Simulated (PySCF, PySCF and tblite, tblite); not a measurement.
**C5H4F4: telling isomers apart by computed NMR**

Aim: see whether computed shieldings tell isomers of C5H4F4 apart.

Computed with tblite 0.8.0 (tight binding) and PySCF 2.14.0 (DFT, with response routines of our own); each step states its level. Atoms count from 0 throughout.

## Step 1: The molecule as given

13 atoms, charge 0, multiplicity 1; geometry from: MMFF94s geometry. This is the first candidate.

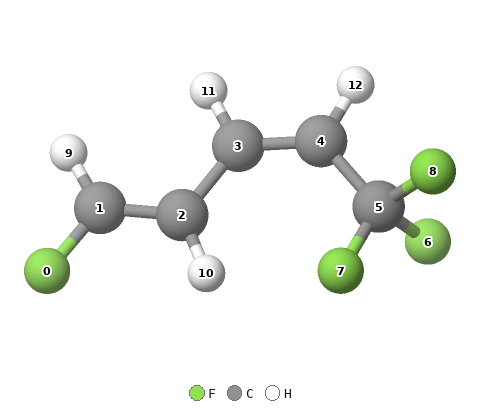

The starting geometry (fluorine green, carbon grey, hydrogen white), atoms numbered.

## Step 2: GFN2-xTB relaxation, isomer A, conformer 1

Job settings and geometry (Å):

```
{"job": {"xc": "GFN2-xTB", "basis": "xTB", "kind": "relax"}, "charge": 0, "multiplicity": 1}
F      3.379000     1.047900    -0.157600
C      2.472200     0.070600    -0.263300
C      1.175500     0.299800    -0.068600
C      0.215700    -0.777900    -0.183800
C     -1.104400    -0.736900     0.014300
C     -1.953500     0.437100     0.397400
F     -2.701800     0.878100    -0.661700
F     -1.287100     1.508800     0.866400
F     -2.849700     0.084400     1.366500
H      2.919400    -0.889100    -0.515800
H      0.850300     1.304500     0.181300
H      0.632800    -1.741600    -0.463500
H     -1.709300    -1.628900    -0.115800
```

Started as:

```bash
$ OMP_NUM_THREADS=1 python ens_run.py task.json out
```

The driver reads the study from task.json and runs its stages one after another.

Output:

```text
step      E/eV     max force
  0    -860.65969    0.763
  1    -860.67686    0.302
  2    -860.68132    0.250
  3    -860.68248    0.092
  4    -860.68279    0.040
  5    -860.68290    0.037
  6    -860.68301    0.032
  7    -860.68312    0.038
  8    -860.68321    0.028
  9    -860.68327    0.019
 10    -860.68334    0.025
 11    -860.68341    0.027
 12    -860.68348    0.022
 13    -860.68354    0.027
 14    -860.68360    0.026
 15    -860.68366    0.028
 16    -860.68373    0.030
 17    -860.68382    0.036
 18    -860.68393    0.034
 19    -860.68409    0.040
 20    -860.68432    0.050
 21    -860.68461    0.045
 22    -860.68487    0.049
 23    -860.68511    0.053
 24    -860.68542    0.053
 25    -860.68590    0.076
 26    -860.68657    0.083
 27    -860.68729    0.082
 28    -860.68804    0.089
 29    -860.68865    0.156
 30    -860.68896    0.234
 31    -860.69109    0.099
 32    -860.69309    0.072
 33    -860.69314    0.543
 34    -860.69870    0.102
 35    -860.70157    0.074
 36    -860.68757    0.797
 37    -860.70385    0.071
 38    -860.70530    0.074
 39    -860.69820    0.633
 40    -860.70768    0.077
 41    -860.70889    0.096
 42    -860.70956    0.381
 43    -860.71178    0.137
 44    -860.71289    0.125
 45    -860.71846    0.283
 46    -860.72165    0.135
 47    -860.72480    0.151
 48    -860.72742    0.108
 49    -860.72932    0.096
 50    -860.72966    0.117
 51    -860.73032    0.044
 52    -860.73048    0.031
 53    -860.73060    0.018
 54    -860.73064    0.021
 55    -860.73068    0.018
 56    -860.73071    0.014
 57    -860.73077    0.014
 58    -860.73082    0.016
 59    -860.73087    0.022
 60    -860.73092    0.022
 61    -860.73096    0.017
 62    -860.73100    0.017
 63    -860.73102    0.012
 64    -860.73104    0.008
 65    -860.73106    0.006
 66    -860.73107    0.006
 67    -860.73107    0.005
 68    -860.73108    0.004
```

The energy fell by 0.071 eV, and the atoms moved 0.45 Å (root mean square).

GFN2-xTB relaxation, isomer A, conformer 2:

Job settings and geometry (Å):

```
{"job": {"xc": "GFN2-xTB", "basis": "xTB", "kind": "relax"}, "charge": 0, "multiplicity": 1}
F      2.996400     1.002300     0.393700
C      1.833500     0.495200    -0.089600
C      1.282900    -0.578200     0.494100
C      0.071400    -1.215900     0.016700
C     -1.111900    -0.650800    -0.241100
C     -1.532000     0.774800    -0.113000
F     -2.854200     0.868000     0.151000
F     -1.302700     1.468700    -1.253600
F     -0.881500     1.432200     0.884600
H      1.484800     1.044800    -0.934100
H      1.778000    -1.042200     1.331000
H      0.154300    -2.308200    -0.079900
H     -1.923400    -1.290400    -0.577400
```

Output:

```text
step      E/eV     max force
  0    -860.53094    1.372
  1    -860.56658    0.947
  2    -860.57847    0.360
  3    -860.58407    0.181
  4    -860.58677    0.104
  5    -860.58782    0.104
  6    -860.58970    0.108
  7    -860.59088    0.105
  8    -860.59194    0.087
  9    -860.59309    0.112
 10    -860.59473    0.138
 11    -860.59668    0.138
 12    -860.59883    0.129
 13    -860.60105    0.116
 14    -860.60323    0.120
 15    -860.60503    0.094
 16    -860.60629    0.087
 17    -860.60732    0.090
 18    -860.60850    0.106
 19    -860.60999    0.131
 20    -860.61150    0.102
 21    -860.61279    0.105
 22    -860.61404    0.123
 23    -860.61564    0.120
 24    -860.61754    0.118
 25    -860.61908    0.110
 26    -860.62004    0.078
 27    -860.62067    0.070
 28    -860.62130    0.063
 29    -860.62187    0.054
 30    -860.62221    0.034
 31    -860.62221    0.034
 32    -860.62233    0.031
 33    -860.62269    0.042
 34    -860.62283    0.040
 35    -860.62317    0.056
 36    -860.62349    0.063
 37    -860.62396    0.064
 38    -860.62451    0.067
 39    -860.62502    0.073
 40    -860.62541    0.068
 41    -860.62572    0.065
 42    -860.62602    0.060
 43    -860.62629    0.036
 44    -860.62647    0.039
 45    -860.62662    0.036
 46    -860.62677    0.037
 47    -860.62691    0.031
 48    -860.62703    0.028
 49    -860.62716    0.032
 50    -860.62731    0.038
 51    -860.62750    0.045
 52    -860.62770    0.041
 53    -860.62787    0.033
 54    -860.62803    0.038
 55    -860.62818    0.032
 56    -860.62831    0.026
 57    -860.62842    0.028
 58    -860.62852    0.026
 59    -860.62862    0.029
 60    -860.62870    0.028
 61    -860.62879    0.030
 62    -860.62887    0.032
 63    -860.62895    0.025
 64    -860.62902    0.023
 65    -860.62908    0.024
 66    -860.62915    0.024
 67    -860.62924    0.028
 68    -860.62934    0.026
 69    -860.62942    0.023
 70    -860.62947    0.016
 71    -860.62950    0.015
 72    -860.62953    0.012
 73    -860.62954    0.010
 74    -860.62955    0.009
 75    -860.62956    0.011
 76    -860.62958    0.013
 77    -860.62960    0.014
 78    -860.62963    0.014
 79    -860.62965    0.016
 80    -860.62967    0.015
 81    -860.62971    0.013
 82    -860.62974    0.015
 83    -860.62977    0.016
 84    -860.62980    0.017
 85    -860.62983    0.013
 86    -860.62984    0.008
 87    -860.62985    0.006
 88    -860.62985    0.004
 89    -860.62985    0.005
 90    -860.62985    0.005
 91    -860.62986    0.004
```

Relaxing gained 0.099 eV and moved the atoms by 0.21 Å on average (rms).

## Step 3: Shieldings, isomer A, conformer 1: PBE0/pcSseg-1

Job settings and geometry (Å):

```
{"job": {"xc": "PBE0", "basis": "pcSseg-1", "kind": "nmr", "pop": true}, "charge": 0, "multiplicity": 1}
F      3.194485     1.193480    -0.456486
C      2.379174     0.143191    -0.399779
C      1.079160     0.275528    -0.148881
C      0.207004    -0.868673    -0.088154
C     -1.104114    -0.832251     0.162103
C     -1.862762     0.431010     0.421606
F     -1.812131     1.300209    -0.606850
F     -1.411074     1.108212     1.495526
F     -3.160643     0.188766     0.646914
H      2.898554    -0.788940    -0.577572
H      0.670824     1.261522     0.013514
H      0.668574    -1.830978    -0.261958
H     -1.707901    -1.724212     0.195798
```

Output:

```text
coarse grid: 12256 points
cycle   1  E = -591.3833362237  dE =  1.475e+00  |g| = 9.536e-01  |ddm| = 3.307e+00
cycle   2  E = -591.2422351192  dE =  1.411e-01  |g| = 1.379e+00  |ddm| = 1.223e+00
cycle   3  E = -591.5376307627  dE = -2.954e-01  |g| = 7.034e-02  |ddm| = 7.314e-01
cycle   4  E = -591.5382240138  dE = -5.933e-04  |g| = 4.725e-02  |ddm| = 7.975e-02
cycle   5  E = -591.5387015593  dE = -4.775e-04  |g| = 1.472e-02  |ddm| = 4.145e-02
cycle   6  E = -591.5387548716  dE = -5.331e-05  |g| = 3.336e-03  |ddm| = 1.512e-02
cycle   7  E = -591.5387573043  dE = -2.433e-06  |g| = 1.201e-03  |ddm| = 3.090e-03
final grid: 123944 points
cycle   8  E = -591.6192074824  dE = -5.514e-05  |g| = 7.312e-03  |ddm| = 3.079e-02
cycle   9  E = -591.6192012886  dE =  6.194e-06  |g| = 9.951e-03  |ddm| = 1.161e-02
cycle  10  E = -591.6192185466  dE = -1.726e-05  |g| = 1.007e-03  |ddm| = 6.533e-03
cycle  11  E = -591.6192187216  dE = -1.749e-07  |g| = 2.760e-04  |ddm| = 9.973e-04
cycle  12  E = -591.6192187311  dE = -9.514e-09  |g| = 1.386e-04  |ddm| = 2.765e-04
cycle  13  E = -591.6192187350  dE = -3.925e-09  |g| = 2.319e-05  |ddm| = 1.163e-04
cycle  14  E = -591.6192187351  dE = -1.189e-10  |g| = 9.072e-06  |ddm| = 2.584e-05
converged SCF energy = -591.6192187351

GIAO shielding tensors (ppm)
atom      isotropic    diamagn.    paramagn.     s11        s22        s33       span
  0 F      274.435     468.882    -194.447    174.582    249.766    398.958    224.376
  1 C       18.300     249.858    -231.558    -73.051     54.626     73.325    146.377
  2 C       69.000     255.670    -186.671    -27.945     77.142    157.801    185.746
  3 C       45.784     255.041    -209.257    -69.505     41.221    165.636    235.141
  4 C       60.299     255.016    -194.717    -33.972     78.280    136.588    170.560
  5 C       54.515     240.849    -186.334     49.845     53.600     60.098     10.253
  6 F      238.961     476.083    -237.122    161.985    225.456    329.441    167.455
  7 F      238.829     475.947    -237.118    161.905    225.224    329.359    167.454
  8 F      250.493     469.971    -219.478    182.115    223.388    345.976    163.860
  9 H       24.454      29.479      -5.025     22.016     23.551     27.796      5.780
 10 H       24.734      31.963      -7.229     21.098     21.828     31.275     10.177
 11 H       25.253      31.684      -6.431     23.806     23.867     28.087      4.281
 12 H       25.923      30.148      -4.225     23.461     25.831     28.477      5.017
```

It took 20 s on 1 thread of Arm Neoverse V2, shared host.

In short: HOMO -7.40 eV, LUMO -1.67 eV; dipole 3.21 D.

## Step 4: Shieldings, isomer A, conformer 2: PBE0/pcSseg-1

Job settings and geometry (Å):

```
{"job": {"xc": "PBE0", "basis": "pcSseg-1", "kind": "nmr", "pop": false}, "charge": 0, "multiplicity": 1}
F      2.927715     1.030087     0.349840
C      1.729139     0.572059    -0.014303
C      1.303095    -0.611252     0.415289
C      0.050991    -1.251026     0.074428
C     -1.133450    -0.700135    -0.194718
C     -1.454485     0.759000    -0.160341
F     -2.777939     0.960558    -0.088271
F     -1.040521     1.418962    -1.264686
F     -0.915338     1.410225     0.883547
H      1.231241     1.246286    -0.693786
H      1.967214    -1.189269     1.044159
H      0.095609    -2.332796     0.070211
H     -1.987660    -1.312212    -0.439097
```

Output:

```text
coarse grid: 12256 points
cycle   1  E = -591.3800966244  dE =  1.474e+00  |g| = 9.532e-01  |ddm| = 3.283e+00
cycle   2  E = -591.2333083907  dE =  1.468e-01  |g| = 1.392e+00  |ddm| = 1.207e+00
cycle   3  E = -591.5319946299  dE = -2.987e-01  |g| = 9.229e-02  |ddm| = 7.523e-01
cycle   4  E = -591.5331222253  dE = -1.128e-03  |g| = 6.042e-02  |ddm| = 1.133e-01
cycle   5  E = -591.5339689588  dE = -8.467e-04  |g| = 1.577e-02  |ddm| = 5.323e-02
cycle   6  E = -591.5340273648  dE = -5.841e-05  |g| = 3.425e-03  |ddm| = 1.492e-02
cycle   7  E = -591.5340295622  dE = -2.197e-06  |g| = 1.384e-03  |ddm| = 3.537e-03
final grid: 123944 points
cycle   8  E = -591.6127533520  dE = -4.798e-05  |g| = 8.189e-03  |ddm| = 3.023e-02
cycle   9  E = -591.6127404560  dE =  1.290e-05  |g| = 1.210e-02  |ddm| = 1.472e-02
cycle  10  E = -591.6127672595  dE = -2.680e-05  |g| = 1.232e-03  |ddm| = 8.928e-03
cycle  11  E = -591.6127675593  dE = -2.999e-07  |g| = 3.703e-04  |ddm| = 1.259e-03
cycle  12  E = -591.6127675855  dE = -2.615e-08  |g| = 1.597e-04  |ddm| = 3.892e-04
cycle  13  E = -591.6127675910  dE = -5.543e-09  |g| = 3.308e-05  |ddm| = 1.308e-04
cycle  14  E = -591.6127675913  dE = -2.194e-10  |g| = 1.410e-05  |ddm| = 3.379e-05
converged SCF energy = -591.6127675913

GIAO shielding tensors (ppm)
atom      isotropic    diamagn.    paramagn.     s11        s22        s33       span
  0 F      268.220     470.073    -201.853    160.124    245.894    398.642    238.518
  1 C       16.428     253.763    -237.335    -79.471     49.016     79.739    159.209
  2 C       74.389     255.920    -181.531    -23.244     94.054    152.356    175.600
  3 C       46.218     254.467    -208.250    -72.211     46.075    164.789    237.000
  4 C       62.067     257.248    -195.181    -31.288     79.735    137.753    169.042
  5 C       54.221     240.457    -186.236     49.659     52.850     60.154     10.495
  6 F      249.319     470.807    -221.488    174.080    231.347    342.530    168.450
  7 F      226.630     475.976    -249.346    134.940    221.167    323.784    188.844
  8 F      263.260     476.841    -213.581    174.771    259.731    355.277    180.506
  9 H       23.924      31.466      -7.542     20.211     22.364     29.197      8.987
 10 H       25.638      29.379      -3.741     23.309     25.384     28.221      4.912
 11 H       25.176      29.760      -4.583     22.934     24.752     27.843      4.909
 12 H       25.981      29.977      -3.997     23.483     25.947     28.513      5.030
```

Wall time 19 s (1 thread of Arm Neoverse V2, shared host).

In short: HOMO -7.43 eV, LUMO -1.69 eV; dipole 2.45 D.

## Step 5: Averages, isomer A: properties at PBE0/pcSseg-1

Job settings and geometry (Å):

```
{"job": {"study": "conf", "smiles": "F/C=C/C=C\\C(F)(F)F", "search": {"seed": 8429, "n_embed": 60, "ff_keep": 14, "window": 2.5, "nmax": 6, "temps": [250, 298.15, 350], "t_ref": 298.15, "order": 0.001}, "level": {"nmr": {"xc": "PBE0", "basis": "pcSseg-1"}}, "kind": "conf"}, "charge": 0, "multiplicity": 1}
F      3.194485     1.193480    -0.456486
C      2.379174     0.143191    -0.399779
C      1.079160     0.275528    -0.148881
C      0.207004    -0.868673    -0.088154
C     -1.104114    -0.832251     0.162103
C     -1.862762     0.431010     0.421606
F     -1.812131     1.300209    -0.606850
F     -1.411074     1.108212     1.495526
F     -3.160643     0.188766     0.646914
H      2.898554    -0.788940    -0.577572
H      0.670824     1.261522     0.013514
H      0.668574    -1.830978    -0.261958
H     -1.707901    -1.724212     0.195798
```

Output:

```text
conformer  sym    E(xTB)   E(DFT)   G(298.15 K)  weight  dipole/D
    1     Cs      0.000    0.000    0.000   0.9976    3.212
    2     C1      2.334    3.748    3.564   0.0024    2.453

mean shielding (ppm) by class
class atoms           250 K   298.15 K      350 K
  0 F  0            274.431     274.42    274.396
  1 C  1             18.299     18.295     18.288
  2 C  2             69.003     69.013     69.033
  3 C  3             45.784     45.785     45.787
  4 C  4               60.3     60.303      60.31
  5 C  5             54.514     54.514     54.513
  6 F  6,7,8        242.763     242.77    242.784
  7 H  9             24.454     24.453     24.451
  8 H  10            24.735     24.736      24.74
  9 H  11            25.253     25.253     25.253
 10 H  12            25.923     25.923     25.924
```

The search (ETKDG and KDG, MMFF94s, GFN2-xTB) embedded 60 structures, kept 2 distinct ones after the force field and 2 after xTB; 2 were carried on (window 2.5 kcal/mol at the search's own energies). Energies: PBE0/pcSseg-1 with D3(BJ).

The conformers at 298 K:

```
no.  group  mirror pair  ΔE xTB  ΔE DFT    ΔG  weight (%)  μ (D)  C1–C2–C3–C4 (°)     A, B, C (GHz)
  1     Cs           no    0.00    0.00  0.00        99.8   3.21              180  3.83, 0.74, 0.70
  2     C1          yes    2.33    3.75  3.56         0.2   2.45              -32  2.99, 1.01, 0.87
```

Energies in kcal/mol. ΔG holds xTB vibrations and rotation, symmetry numbers and mirror pairs.

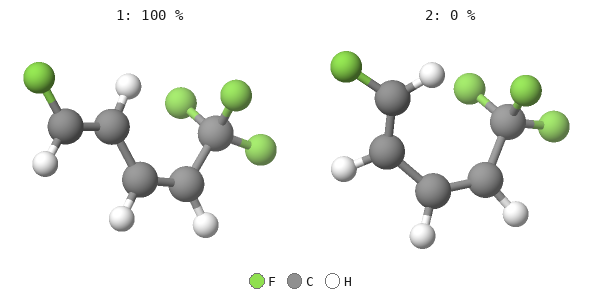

Conformers, most populated first.

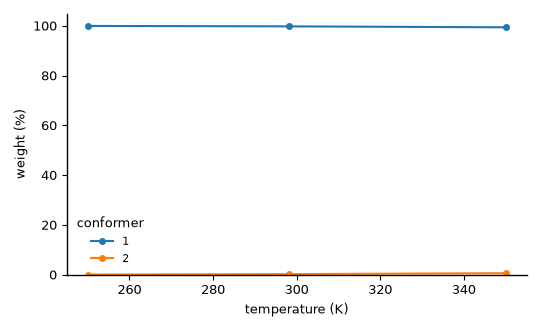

Weights against temperature.

Other ways of weighting, at the same temperature:

```
                                  scheme    1   2  mean μ (D)
                         DFT free energy  100   0        3.21
            DFT energy, symmetry counted  100   0        3.21
                        DFT energy alone  100   0        3.21
            xTB energy, symmetry counted   96   4        3.18
                         xTB free energy   97   3        3.19
                   lowest conformer only  100   0        3.21
                           equal weights   50  50        2.83
conformers found from three starts alone  100   0        3.21
```

Shifts against references run at the same level (19F CFCl3 170.9, 1H TMS 31.72, 13C TMS 186.9 ppm of shielding), by class of atoms, at 298 K:

```
     atoms               environment   no. 1  no. 2  average
        C1                 alkene CH   168.6  170.5    168.6
        C3                 alkene CH   141.1  140.7    141.1
        C5                CF3 carbon   132.4  132.7    132.4
        C4                 alkene CH   126.6  124.9    126.6
        C2                 alkene CH   117.9  112.5    117.9
        H9  hydrogen on an alkene CH    7.26   7.79     7.26
       H10  hydrogen on an alkene CH    6.98   6.08     6.98
       H11  hydrogen on an alkene CH    6.46   6.54     6.46
       H12  hydrogen on an alkene CH    5.79   5.74     5.79
F6, F7, F8   fluorine of a CF3 group   -71.8  -75.5    -71.8
        F0          vinylic fluorine  -103.5  -97.3   -103.5
```

Effective distances for nuclear Overhauser effects, ⟨r⁻⁶⟩^(−1/6) over all pairs of two classes (Å): H11···H12 2.42; H9···H11 2.48; H9···H10 3.08; H10···H11 3.10; H10···H12 3.82.

## Step 6: GFN2-xTB relaxation, isomer B, conformer 1

Job settings and geometry (Å):

```
{"job": {"xc": "GFN2-xTB", "basis": "xTB", "kind": "relax"}, "charge": 0, "multiplicity": 1}
F     -3.033800    -0.855700     0.707600
C     -2.466700     0.296700     0.315000
C     -1.162400     0.399900     0.064700
C     -0.258100    -0.730000     0.198400
C      1.064100    -0.762500     0.010900
C      1.973400     0.355500    -0.395000
F      2.427600     0.189200    -1.664700
F      3.077100     0.385400     0.391200
F      1.447100     1.589000    -0.346500
H     -3.186100     1.107000     0.230600
H     -0.791300     1.368400    -0.246000
H     -0.729300    -1.663600     0.492100
H      1.618300    -1.688900     0.140900
```

Output:

```text
step      E/eV     max force
  0    -860.66165    0.346
  1    -860.66762    0.245
  2    -860.67019    0.153
  3    -860.67096    0.060
  4    -860.67129    0.052
  5    -860.67147    0.046
  6    -860.67164    0.033
  7    -860.67172    0.025
  8    -860.67177    0.020
  9    -860.67182    0.026
 10    -860.67189    0.022
 11    -860.67194    0.018
 12    -860.67198    0.023
 13    -860.67202    0.023
 14    -860.67206    0.020
 15    -860.67211    0.017
 16    -860.67217    0.021
 17    -860.67224    0.024
 18    -860.67235    0.030
 19    -860.67250    0.036
 20    -860.67266    0.038
 21    -860.67282    0.039
 22    -860.67303    0.056
 23    -860.67338    0.079
 24    -860.67386    0.083
 25    -860.67443    0.077
 26    -860.67501    0.063
 27    -860.67564    0.087
 28    -860.67673    0.118
 29    -860.66332    0.676
 30    -860.67817    0.112
 31    -860.67928    0.102
 32    -860.67018    0.715
 33    -860.68135    0.074
 34    -860.68157    0.143
 35    -860.68094    0.117
 36    -860.67964    0.586
 37    -860.68395    0.128
 38    -860.68618    0.147
 39    -860.67952    0.752
 40    -860.68951    0.121
 41    -860.69163    0.133
 42    -860.68487    0.751
 43    -860.69604    0.115
 44    -860.69830    0.126
 45    -860.69577    0.600
 46    -860.70320    0.106
 47    -860.70511    0.113
 48    -860.70706    0.381
 49    -860.71008    0.100
 50    -860.71165    0.082
 51    -860.71501    0.248
 52    -860.71715    0.064
 53    -860.71889    0.055
 54    -860.71986    0.099
 55    -860.72048    0.058
 56    -860.72087    0.052
 57    -860.72159    0.066
 58    -860.72201    0.056
 59    -860.72226    0.028
 60    -860.72239    0.026
 61    -860.72252    0.026
 62    -860.72258    0.021
 63    -860.72262    0.016
 64    -860.72266    0.013
 65    -860.72269    0.010
 66    -860.72271    0.010
 67    -860.72272    0.011
 68    -860.72274    0.011
 69    -860.72276    0.014
 70    -860.72277    0.010
 71    -860.72278    0.008
 72    -860.72279    0.009
 73    -860.72280    0.011
 74    -860.72281    0.013
 75    -860.72283    0.019
 76    -860.72286    0.015
 77    -860.72288    0.016
 78    -860.72291    0.015
 79    -860.72294    0.016
 80    -860.72296    0.015
 81    -860.72298    0.010
 82    -860.72299    0.010
 83    -860.72300    0.009
 84    -860.72301    0.007
 85    -860.72303    0.008
 86    -860.72304    0.010
 87    -860.72306    0.014
 88    -860.72308    0.017
 89    -860.72311    0.014
 90    -860.72314    0.013
 91    -860.72316    0.011
 92    -860.72317    0.010
 93    -860.72319    0.010
 94    -860.72320    0.009
 95    -860.72321    0.008
 96    -860.72321    0.007
 97    -860.72322    0.004
 98    -860.72322    0.004
```

The energy fell by 0.062 eV, and the atoms moved 0.47 Å (root mean square).

(Continued in part 2 of 4.)
